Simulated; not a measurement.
A series of calculations on CH4SeZn

### Relaxation

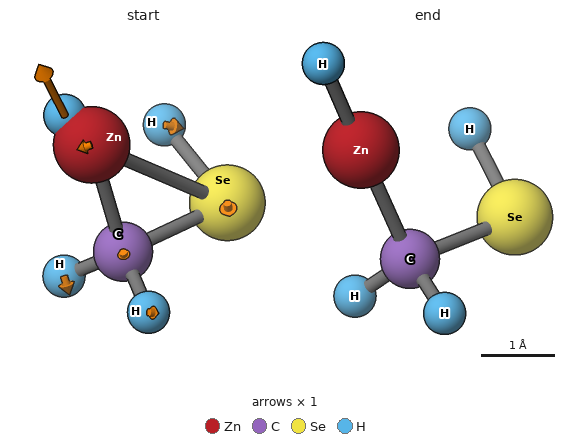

The structure of CH4SeZn before (left) and after (right) a relaxation, at one scale. The orange arrows give the displacements, at their true length.

The picture is a ball-and-stick view, seen from a free direction.

The run was meant to prepare an end point of a later path (hydrogen shift) calculation, from a guessed geometry; whether the relaxed structure still is that end point isn't judged here.

All numbers below come from UHF/def2-SVP.

Input
```yaml
crystal:
  periodic: [false, false, false]
  atoms:
    - { symbol: Zn, position_ang: [-1.3536, 0.5341, -0.2844] }
    - { symbol: C, position_ang: [0.0188, -0.4643, 0.4827] }
    - { symbol: Se, position_ang: [1.5445, 0.6853, 0.2511] }
    - { symbol: H, position_ang: [-1.6146, 0.5614, -0.7675] }
    - { symbol: H, position_ang: [-0.1611, -0.6374, 1.5465] }
    - { symbol: H, position_ang: [0.2058, -1.419, -0.0175] }
    - { symbol: H, position_ang: [1.4215, 0.672, -1.2567] }
magnetization:
  spin_polarized: true
basis:
  gaussian: { orbitals: def2-SVP }
hamiltonian:
  xc: hf
relax:
  f_tol: 0.02
  max_steps: 50
```

Launched with:
```bash
dft run input.yaml --threads 2 --pin off --max-ram 3072MiB --backend cpu --events-out ev --progress --plain --runs-dir out
```

**Summarise the run.**

H4 moves most after the best rigid fit: 1.15 Å. By element the largest moves are H 1.15 Å, Se 0.34 Å, Zn 0.23 Å, C 0.18 Å. Near-neighbour distances that change, for instance: Zn1–H4 0.550 → 1.573 Å, Zn1–Se3 2.951 → 3.296 Å, Zn1–C2 1.862 → 2.001 Å, Se3–H7 1.513 → 1.457 Å. Bond angles that change, for instance: C2–Zn1–H4 137.6° → 179.3°, Zn1–C2–Se3 102.4° → 112.2°, Se3–C2–H5 110.0° → 103.6°. Over 16 accepted moves (19 points after the start) the energy falls by 5012.1 kJ/mol. Largest force component: 240 eV/Å at the start, 0.00092 eV/Å at the end. The line search rejected the trial steps at points 14, 16, 18 of the run, counted from 0. The forces were under the threshold at step 15 (counted from 0), but the run went on from there. Cost: 90 s on 2 threads of Intel(R) Xeon(R) Platinum 8259CL CPU @ 2.50GHz (Skylake/Cascade Lake), with other jobs on the host, peak memory 0.31 GiB.

Limits of the set-up: Hartree-Fock leaves out electron correlation.

### Relaxation

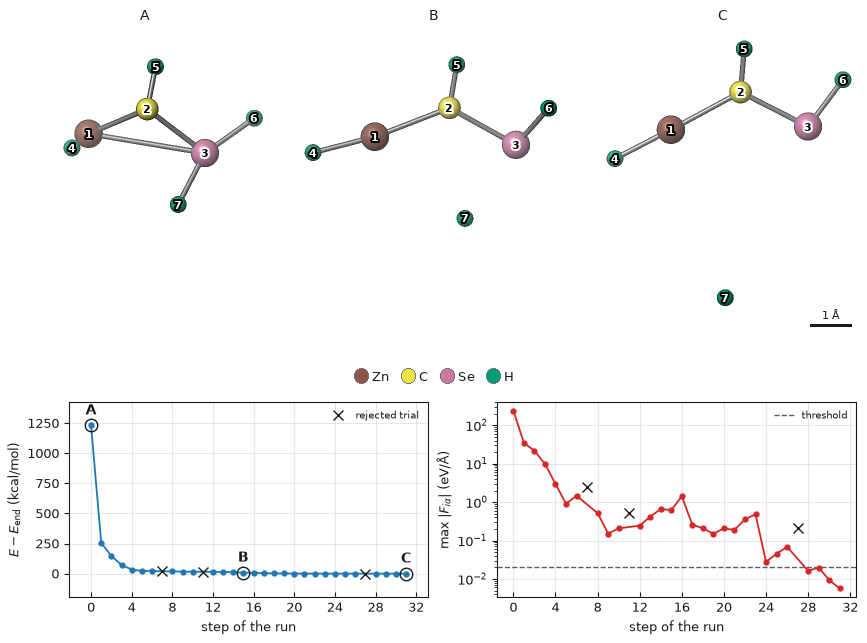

Frames of a relaxation of CH4SeZn, marked on the history of the run. The picture is a ball-and-stick view, seen face on.

The run was meant to prepare an end point of a later path (hydrogen shift) calculation, from a guessed geometry; whether the relaxed structure still is that end point isn't judged here.

Level of theory: UHF/def2-SVP.

The input:
```yaml
crystal:
  periodic: [false, false, false]
  atoms:
    - { symbol: Zn, position_ang: [-1.3536, 0.5341, -0.2844] }
    - { symbol: C, position_ang: [0.0188, -0.4643, 0.4827] }
    - { symbol: Se, position_ang: [1.5445, 0.6853, 0.2511] }
    - { symbol: H, position_ang: [-1.6146, 0.5614, -0.7675] }
    - { symbol: H, position_ang: [-0.1611, -0.6374, 1.5465] }
    - { symbol: H, position_ang: [2.36063, 0.73061, 1.54446] }
    - { symbol: H, position_ang: [1.4215, 0.672, -1.2567] }
magnetization:
  spin_polarized: true
basis:
  gaussian: { orbitals: def2-SVP }
hamiltonian:
  xc: hf
relax:
  f_tol: 0.02
  max_steps: 50
```

Command:
```bash
dft run input.yaml --threads 2 --pin off --max-ram 3072MiB --backend cpu --events-out ev --progress --plain --runs-dir out
```

> Describe the path.

Over 28 accepted moves (31 points after the start) the energy falls by 1230.7 kcal/mol. Largest force component: 240 eV/Å at the start, 0.0057 eV/Å at the end. The line search rejected the trial steps at points 7, 11, 27 of the run, counted from 0. The largest move after the best rigid fit is that of H7, 2.45 Å. By element the largest moves are H 2.45 Å, Se 0.91 Å, C 0.81 Å, Zn 0.33 Å. Near-neighbour distances that change, for instance: Se3–H7 1.513 → 4.768 Å, Zn1–H4 0.550 → 1.570 Å, Zn1–Se3 2.951 → 3.413 Å, Zn1–C2 1.862 → 1.971 Å. Bonds break, among them: Se3–H7 (1.51 → 4.77 Å). Bond angles that change, for instance: C2–Zn1–H4 137.6° → 178.9°, Zn1–C2–Se3 102.4° → 124.2°, Zn1–C2–H5 111.4° → 123.3°. From step 0 to 15: H4 moves most (1.24 Å), energy −1222.6 kcal/mol. From step 15 to 31: H7 moves most (2.14 Å), energy −8.07 kcal/mol.

```tsv
step	E − E(0), kcal/mol	largest force component, eV/Å	note
0	0.00	239.4554	
1	-975.74	34.7663	
2	-1084.57	21.6367	
3	-1158.61	9.8634	
4	-1196.63	2.9752	
5	-1208.61	0.9008	
6	-1209.20	1.4646	
7	-1208.02	2.5299	rejected
8	-1212.46	0.5155	
9	-1213.76	0.1509	
10	-1214.91	0.2076	
11	-1214.88	0.5155	rejected
12	-1215.53	0.2434	
13	-1216.44	0.4214	
14	-1219.35	0.6579	
16	-1223.16	1.4066	
17	-1227.18	0.2580	
18	-1228.58	0.2083	
19	-1229.51	0.1498	
20	-1230.06	0.2084	
21	-1230.32	0.1872	
22	-1230.49	0.3584	
23	-1230.51	0.4825	
24	-1230.63	0.0276	
25	-1230.64	0.0456	
27	-1230.64	0.2137	rejected
28	-1230.66	0.0164	
29	-1230.67	0.0198	
30	-1230.67	0.0093	
31	-1230.67	0.0057
```

Limits of the set-up: Hartree-Fock leaves out electron correlation.

### Path

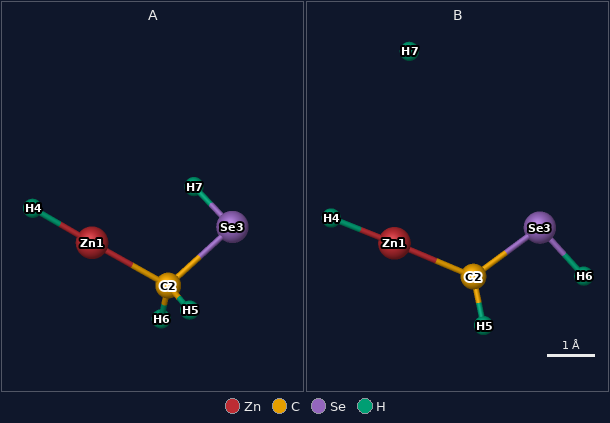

The two relaxed end points of a path for CH4SeZn. Style: ball-and-stick. Shown at a tilt.

Computed with UHF/def2-SVP.

Run with 5 movable images; climbing image; force threshold 0.03 eV/Å; iteration limit 60.

Start:
```xyz
7

Zn   -1.3925    0.3154   -0.4180
C     0.1575   -0.5396    0.5154
Se    1.8160    0.5069    0.3140
H    -2.5988    1.0021   -1.1582
H    -0.0166   -0.5389    1.5938
H     0.3621   -1.5702    0.2262
H     1.7337    0.7564   -1.1191
```

End:
```xyz
7

Zn   -1.4390    0.5658   -0.4042
C    -0.3612   -0.6233    0.7407
Se    1.5279   -0.5946    0.8212
H    -2.3215    1.5018   -1.3043
H    -0.7943   -1.3708    1.4000
H     1.7366   -1.6377    1.8155
H     1.7127    2.0910   -3.1148
```

Question: Predict the minimum-energy path and its barrier.

Answer: The highest point, image 4, lies 3.85 eV above the start and 0.63 eV above the end; the end is at +3.22 eV relative to the start. Breaking: C2–H6 (1.09 → 2.58 at the top → 2.57 Å), Se3–H7 (1.46 → 1.59 at the top → 4.77 Å). Forming: Se3–H6 (2.54 → 1.67 at the top → 1.46 Å). The band converged in 39 iterations, with a climbing image at the top.

Energies of the converged images:

| image | path (Å) | E (eV) |
| --- | --- | --- |
| 0 | 0.00 | 0.000 |
| 1 | 1.83 | 3.193 |
| 2 | 3.66 | 3.200 |
| 3 | 5.48 | 3.204 |
| 4 | 7.31 | 3.849 |
| 5 | 8.73 | 3.242 |
| 6 | 10.15 | 3.217 |

The geometry at the top of the path:

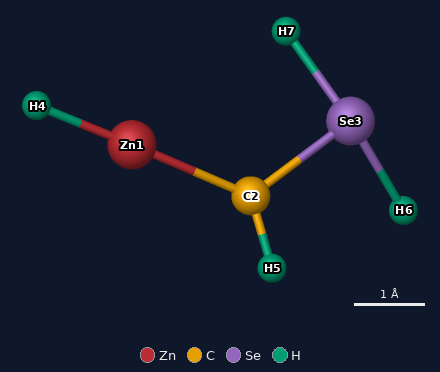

Limits of the set-up: Hartree-Fock leaves out electron correlation.

The run took 12 min on 2 threads of Intel(R) Xeon(R) Platinum 8259CL CPU @ 2.50GHz (Skylake/Cascade Lake), on a shared host, peak memory 0.42 GiB.
